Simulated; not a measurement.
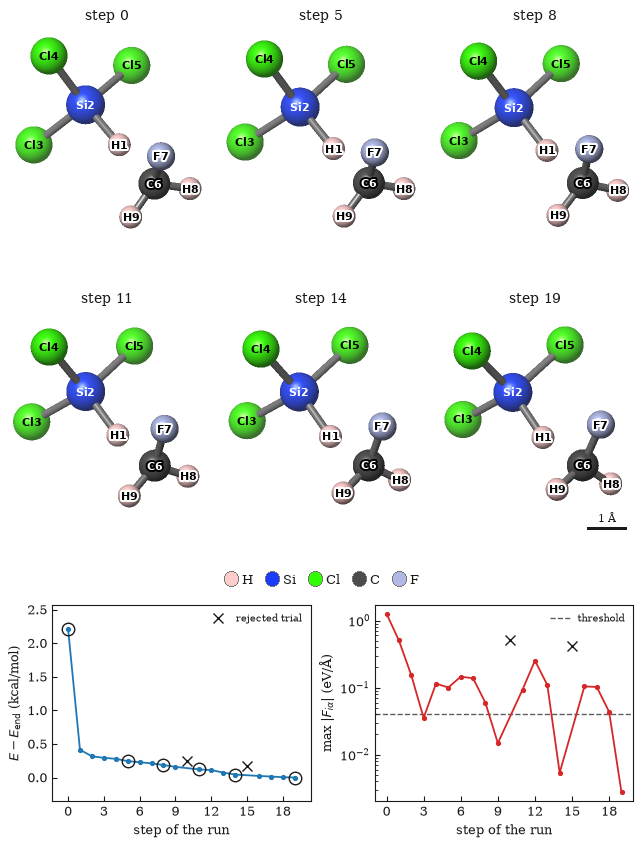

Frames of a constrained relaxation of CH3Cl3FSi (multiplicity 2), marked on the history of the run. The picture is a ball-and-stick view, seen from a free direction.

The reaction that was planned forms H1–C6 and breaks H1–Si2 (atoms numbered from 1 in input order).

Theory: UKS PBE0-D4/def2-SVP.

Input file:
```yaml
crystal:
  periodic: [false, false, false]
  atoms:
    - {symbol: H, position_ang: [-0.035500, -0.122200, -0.030300]}
    - {symbol: Si, position_ang: [0.609900, 1.183100, -0.692800]}
    - {symbol: Cl, position_ang: [-0.055600, 1.307600, -2.595300]}
    - {symbol: Cl, position_ang: [0.079700, 2.838700, 0.320300]}
    - {symbol: Cl, position_ang: [2.617800, 0.997000, -0.695300]}
    - {symbol: C, position_ang: [-0.710300, -1.427200, 0.743000]}
    - {symbol: F, position_ang: [-0.899300, -0.967600, 1.995900]}
    - {symbol: H, position_ang: [0.043200, -2.201600, 0.713900]}
    - {symbol: H, position_ang: [-1.650000, -1.607900, 0.240600]}
basis:
  gaussian: {orbitals: def2-SVP}
magnetization: {spin_polarized: true, initial_magnetization: 1}
hamiltonian: {xc: pbe0, dispersion: d4}
relax: {f_tol: 0.04, max_steps: 150, escape_saddle: false, constraints: [{distance: [0, 5]}, {distance: [0, 1]}]}
```

Command:
```bash
dft run in.yaml --threads 5 --pin off --events-out ev --progress --plain --max-ram 66560MiB --backend cpu
```

**What happens along the run?**

After 17 accepted moves (19 points after the start) the energy has fallen by 2.22 kcal/mol. The largest force component left free by the constraints goes from 1.3 to 0.0027 eV/Å. The line search rejected the trial steps at points 10, 15 of the run, counted from 0. The forces were under the threshold at step 3 (counted from 0), but the run went on from there. The largest move after the best rigid fit is that of F7, 0.67 Å. Largest moves by element: F 0.67 Å, H 0.54 Å, Cl 0.42 Å, Si 0.12 Å, C 0.05 Å. Some distances before and after: Si2–Cl4 2.012 → 2.054 Å, Si2–Cl5 2.017 → 2.054 Å, Si2–Cl3 2.019 → 2.056 Å, C6–F7 1.348 → 1.330 Å. Among the angles between lasting bonds that change: H1–Si2–Cl3 107.9° → 112.4°, F7–C6–H8 111.5° → 114.0°. From step 0 to 5: Cl3 moves most (0.14 Å), energy −1.97 kcal/mol. From step 5 to 8: F7 moves most (0.12 Å), energy −0.06 kcal/mol. From step 8 to 11: F7 moves most (0.15 Å), energy −0.07 kcal/mol. From step 11 to 14: F7 moves most (0.17 Å), energy −0.08 kcal/mol. From step 14 to 19: F7 moves most (0.18 Å), energy −0.04 kcal/mol.

The PBE0-D4/def2-SVP run behind this (9 atoms in its input) needed 56 s of wall time on 5 threads of AMD EPYC 7R13. The host was shared, and the program was a development build.
